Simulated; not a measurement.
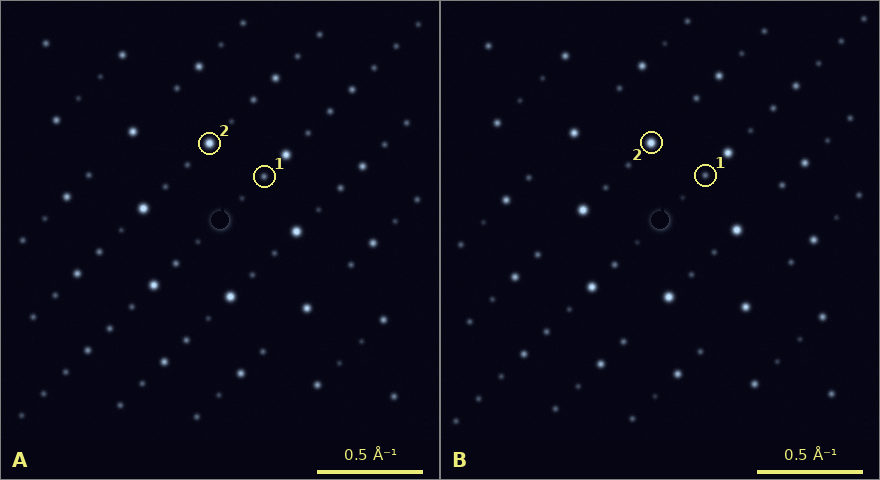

Kinematic electron diffraction patterns (120 kV, B = 0.5 Å², same scale) along [101] of the run's own cell, for the start and the end of one relaxation of ZrTl2 with the program, DFT PBE, scalar-relativistic, plane waves, PAW. k mesh 18×18×18. The start is a generated model structure, and the relaxation ends in the nearest stationary point of its symmetry, not necessarily the ground state. Spot 1 is -2 -2 2 and spot 2 is -1 -2 1 in both.

Start structure:

```
Zr Tl
1.0
    -1.70350    1.70350    6.53883
     1.70350   -1.70350    6.53883
     1.70350    1.70350   -6.53883
Zr Tl
1 2
Direct
  0.00000 0.00000 0.00000
  0.65871 0.65871 0.00000
  0.34129 0.34129 0.00000
```

Question: Which pattern belongs to the start structure, and which to the relaxed one?

Answer: B is the start: its cell gives d(1) = 3.269 Å, d(2) = 2.684 Å and an angle of 52.0°. A is the relaxed structure, with d(1) = 3.364 Å (+2.9 %), d(2) = 2.688 Å (+0.1 %) and 53.2°.

Question: Summarise the relaxation behind the change.

Answer: The volume changed by -0.0 % to 25.29 Å³ an atom; with the mean shift removed, the atoms moved by up to 0.03 Å relative to the cell; the space group stayed I4/mmm (No. 139); the free energy fell by 2.4 meV an atom. Relaxed cell: a = 7.134 Å, b = 7.134 Å, c = 7.134 Å, α = 152.77°, β = 152.77°, γ = 38.89°.

Cost: the PBE cell relaxation behind this (3 atoms in its input) took 3.1 min of wall time on one thread of Intel Xeon Platinum 8488C (Sapphire Rapids), with a peak memory of 0.92 GiB. Launch command: `dft run input.yaml --threads 1 --pin off --max-ram 2560MiB --backend cpu --events-out ev --progress --plain --runs-dir out`. The host was shared, so the time is rough. The program was a development build.
